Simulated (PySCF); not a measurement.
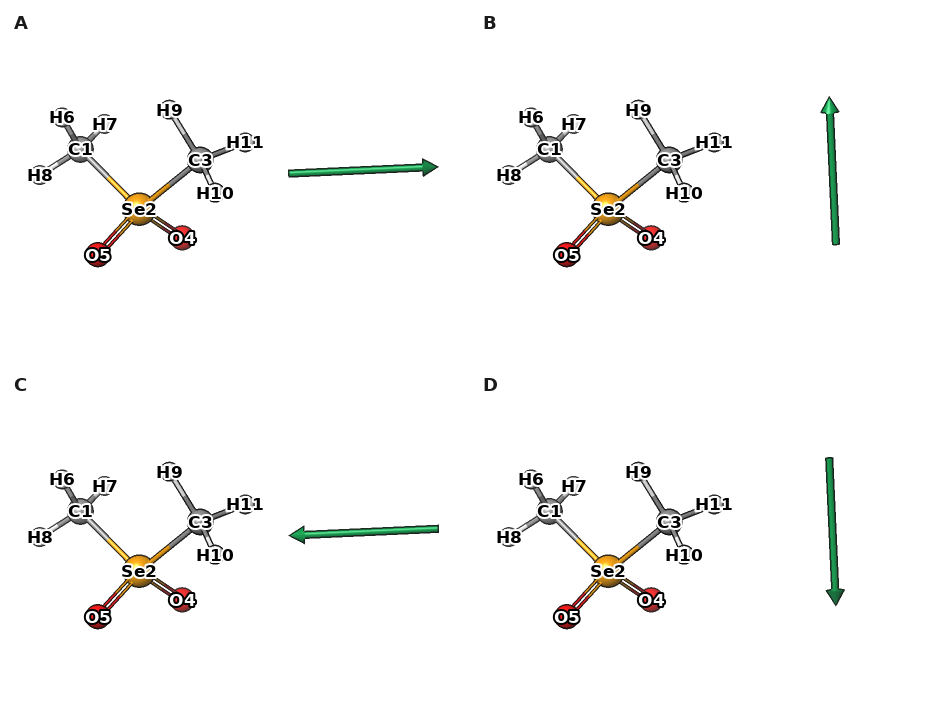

The same molecule four times, each with an arrow. Geometry: a distorted geometry made from a computed GFN2-xTB structure, not a minimum. Level of theory: PBE0/pcSseg-1, gas phase (PySCF 2.14.0).

Which arrow points along the dipole moment, from the negative to the positive end?

Answer. B. The dipole moment is 5.11 D; it points from the side of O4, O5 to the side of H9 (the outermost atoms at the two ends).

Time and hardware: the PBE0/pcSseg-1 NMR shielding run behind this (11 atoms in its input) took 12 s of wall time on one thread (processor not recorded).
